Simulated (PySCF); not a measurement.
## CH$_{4}$Si: single-point calculation

CH$_{4}$Si, computed with DF-CCSD(T)/6-311G*, RHF (PySCF 2.14.0).

The geometry was optimised with X3LYP/6-311+G*.

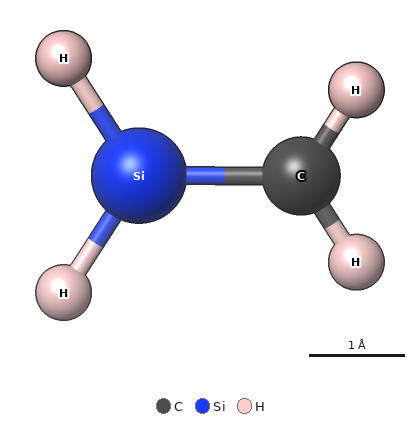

**Figure 1.** The structure as given in the input (ball-and-stick view, seen on its broad side). Bond lengths as drawn: C–H 1.08 Å, C–Si 1.71 Å and H–Si 1.48 Å.

The input (job.py)
```python
from pyscf import gto, scf, cc

mol = gto.M(
    atom='start.xyz',
    cart=True,
    max_memory=1860,
    verbose=3,
    basis='6-311g*',
    charge=0,
)

calc0 = scf.RHF(mol)
calc0.kernel()

mycc = cc.CCSD(calc0, frozen=6).density_fit()
mycc.kernel()
e_t = mycc.ccsd_t()
etot = mycc.e_tot + e_t
print('E = %.10f Eh' % etot)
dip = calc0.dip_moment()
pop, q = calc0.mulliken_pop()
```

File start.xyz
```
6

C     -0.680317    -0.512080    -0.254714
Si     0.607096     0.497026     0.231640
H     -1.337486    -0.999847     0.456816
H     -0.900502    -0.711888    -1.297612
H      0.909846     0.771039     1.649673
H      1.503507     1.162198    -0.733511
```

Machine: 1 thread of Arm Neoverse V1, 24 GiB of memory available, shared host.

Run as:
```bash
OMP_NUM_THREADS=1 python job.py
```

What the program printed
```
converged SCF energy = -329.065980905827
E(RCCSD) = -329.3223661290249  E_corr = -0.2563852231978678
RCCSD(T) correction = -0.0103964289105661
E = -329.3327625579 Eh
Dipole moment(X, Y, Z, Debye):  0.68130,  0.53437,  0.25749
 ** Mulliken pop  **
pop of  0  C 1s           1.10358
pop of  0  C 2s           0.89024
pop of  0  C 3s           0.73658
pop of  0  C 4s           0.59708
pop of  0  C 2px          0.18948
pop of  0  C 2py          0.17472
pop of  0  C 2pz          0.20224
pop of  0  C 3px          0.51544
pop of  0  C 3py          0.47270
pop of  0  C 3pz          0.57385
pop of  0  C 4px          0.44157
pop of  0  C 4py          0.51263
pop of  0  C 4pz          0.36364
pop of  0  C 3dxx         0.01702
pop of  0  C 3dxy         0.00532
pop of  0  C 3dxz         0.00873
pop of  0  C 3dyy         0.00332
pop of  0  C 3dyz         0.00536
pop of  0  C 3dzz         0.04966
pop of  1 Si 1s           0.78779
pop of  1 Si 2s           1.18243
pop of  1 Si 3s           0.96797
pop of  1 Si 4s           1.01071
pop of  1 Si 5s           0.75675
pop of  1 Si 6s           0.36897
pop of  1 Si 2px          0.65280
pop of  1 Si 2py          0.65057
pop of  1 Si 2pz          0.65266
pop of  1 Si 3px          1.31427
pop of  1 Si 3py          1.31540
pop of  1 Si 3pz          1.31431
pop of  1 Si 4px          0.20940
pop of  1 Si 4py          0.18621
pop of  1 Si 4pz          0.20472
pop of  1 Si 5px          0.43732
pop of  1 Si 5py          0.42518
pop of  1 Si 5pz          0.51039
pop of  1 Si 6px          0.10315
pop of  1 Si 6py          0.16711
pop of  1 Si 6pz          0.02071
pop of  1 Si 3dxx         0.02898
pop of  1 Si 3dxy         0.02196
pop of  1 Si 3dxz         0.04144
pop of  1 Si 3dyy         0.00503
pop of  1 Si 3dyz         0.02587
pop of  1 Si 3dzz         0.06607
pop of  2  H 1s           0.26269
pop of  2  H 2s           0.41365
pop of  2  H 3s           0.08799
pop of  3  H 1s           0.26270
pop of  3  H 2s           0.41365
pop of  3  H 3s           0.08798
pop of  4  H 1s           0.23996
pop of  4  H 2s           0.57960
pop of  4  H 3s           0.27045
pop of  5  H 1s           0.23997
pop of  5  H 2s           0.57960
pop of  5  H 3s           0.27045
 ** Mulliken atomic charges  **
charge of    0C =     -0.86315
charge of    1Si =      0.57185
charge of    2H =      0.23566
charge of    3H =      0.23567
charge of    4H =     -0.09002
charge of    5H =     -0.09002
```

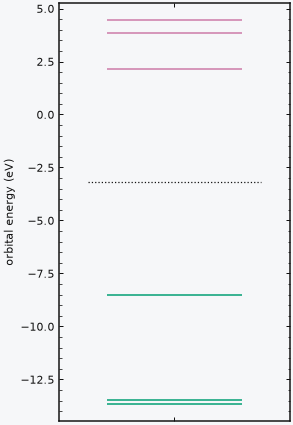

**Figure 2.** Orbital energies near the frontier (SCF reference); the dotted line parts filled from empty levels, and levels within 0.02 eV of each other stand side by side. Highest filled −8.50 eV, lowest empty 2.15 eV, 10.65 eV apart.

Results in brief

| quantity | value |
| --- | --- |
| outcome | converged |
| total energy | −329.332763 hartree |
| SCF energy | −329.065981 hartree |
| correlation energy | −0.266782 hartree |
| (T) correction | −0.010396 hartree |
| basis functions | 58 |
| T1 diagnostic | 0.015 |
| HOMO of the SCF reference | −8.50 eV |
| LUMO of the SCF reference | 2.15 eV |
| wall time | 5.1 s |
| peak memory | 0.17 GiB |
